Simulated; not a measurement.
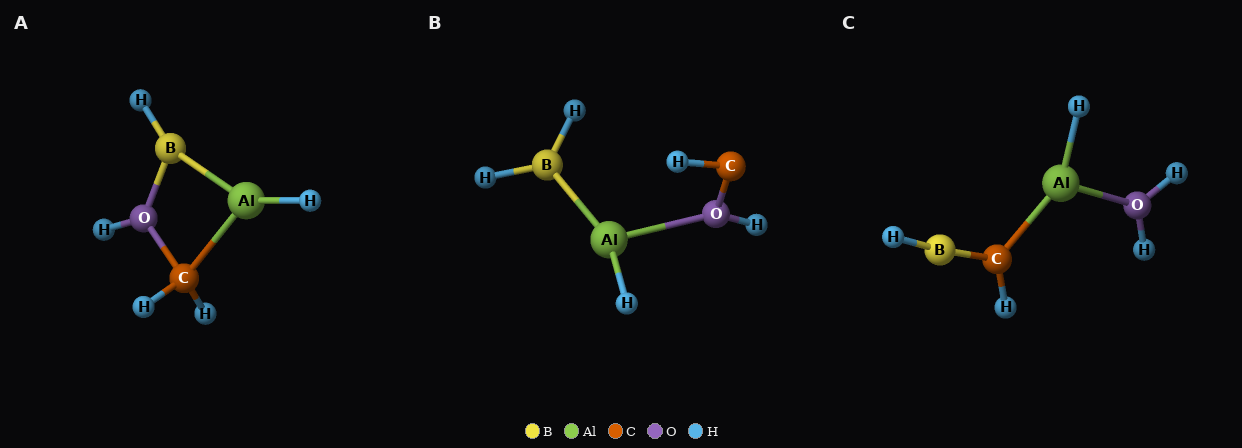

3 stationary structures of one formula. State: charge +1, singlet. Geometries: PBE-D4/def2-SVP. Electronic energies: PBE-D4/def2-SVP, without zero-point energy. No frequency run is at hand to confirm each as a minimum. Each is one conformer, not always the lowest.

Question: Which structure is the most stable?

Answer: C is lowest; A lies 1.283 eV above it, B lies 4.584 eV above it.

Timing: 3 timed runs behind this (inputs of 9 atoms) needed 25 to 49 s of wall time each, on 2 threads of Arm Neoverse V2. The hosts were shared, and the program was a development build.
